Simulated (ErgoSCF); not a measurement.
**Two attempts at KLi (SMILES [Li][K])**

Aim: a single-point energy of KLi at UB3LYP5/Ahlrichs TZV.

Program for the calculation: ErgoSCF 3.8.

**1. The structure to begin with**

The species is KLi (2 atoms), typed as a singlet with charge 0. As SMILES, `[Li][K]`. Geometry: the measured bond length.

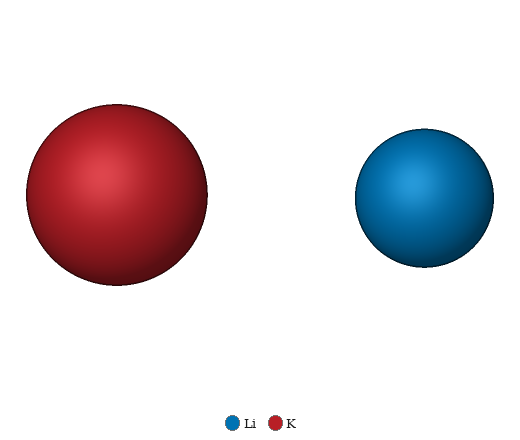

The structure, seen from a chosen angle (lithium blue, potassium red).

**2. First attempt**

job.ego

```
set_nthreads("env")
scf.output_mulliken_pop = 1
scf.max_number_of_iterations = 60
tmpdir = "."
basis = "Ahlrichs-TZV"
scf.starting_guess_disturbance = 0.02
scf.force_unrestricted = 1
molecule_inline
Li     0.00000000     0.00000000     0.00000000
K      0.00000000     0.00000000     6.17940443
run "B3LYP"
```

Command:

```sh
ergo job.ego
```

Output:

```text
INMA ERGO version 3.8
INMA reading input from file job.ego
INMA  output_mulliken_pop := 1
INMA  max_number_of_iterations := 60
INMA  basis := Ahlrichs-TZV
INMA Basis really set to Ahlrichs-TZV
INMA  starting_guess_disturbance := 0.02
INMA  force_unrestricted := 1
INMA Li (charge=3.0) 0.000000 0.000000 0.000000
INMA K (charge=19.0) 0.000000 0.000000 6.179404
```

Standard output:

```text
line 11: syntax error
line 11: Aborted.
```

It took 0.02 s on 1 thread of Arm Neoverse V1, shared host.

**3. Diagnosis**

The input was rejected.

The telling line is `line 11: syntax error`. Cause: a block of the input isn't closed.

**4. Second attempt**

input.ego

```
# B3LYP on KLi
set_nthreads(1)
scf.output_mulliken_pop = 1
tmpdir = "."
scf.force_unrestricted = 1
basis = "Ahlrichs-TZV"
scf.starting_guess_disturbance = 0.02
scf.max_number_of_iterations = 150
molecule_inline
Li     0.00000000     0.00000000     0.00000000
K      0.00000000     0.00000000     6.17940443
EOF
run "B3LYP"
```

Command:

```sh
ergo < input.ego
```

Output:

```text
INMA ERGO version 3.8
[... 32 lines left out ...]
INDE PURIFICATION CONVERGED after 62 iterations
[... 22 lines left out ...]
INSC nuclearEnergy, energy_2el, energy = 9.224190, 176.404146, -589.609145
[... 23 lines left out ...]
INDE PURIFICATION CONVERGED after 42 iterations
[... 26 lines left out ...]
INDE PURIFICATION CONVERGED after 43 iterations
[... 23 lines left out ...]
INSC nuclearEnergy, energy_2el, energy = 9.224190, 235.978509, -607.353019
[... 21 lines left out ...]
INDE PURIFICATION CONVERGED after 44 iterations
[... 24 lines left out ...]
INDE PURIFICATION CONVERGED after 43 iterations
[... 22 lines left out ...]
INSC nuclearEnergy, energy_2el, energy = 9.224190, 235.669130, -607.354141
[... 21 lines left out ...]
INDE PURIFICATION CONVERGED after 43 iterations
[... 23 lines left out ...]
RESC CONVERGED after  16 iterations.
[... 5 lines left out ...]
INSC SCF: dipole_moment_z [atomic units] =       1.17951961
[... 6 lines left out ...]
INSC Sum of Mulliken atomic spin densities:       0.0000000
```

It took 3.3 s on 1 thread of Arm Neoverse V1, shared host; peak memory 0.26 GiB.

**5. Results**

Level: UB3LYP5/Ahlrichs TZV.

| quantity | value |
| --- | --- |
| total energy | -607.35414 Eh |
| dipole moment | 3.00 D |
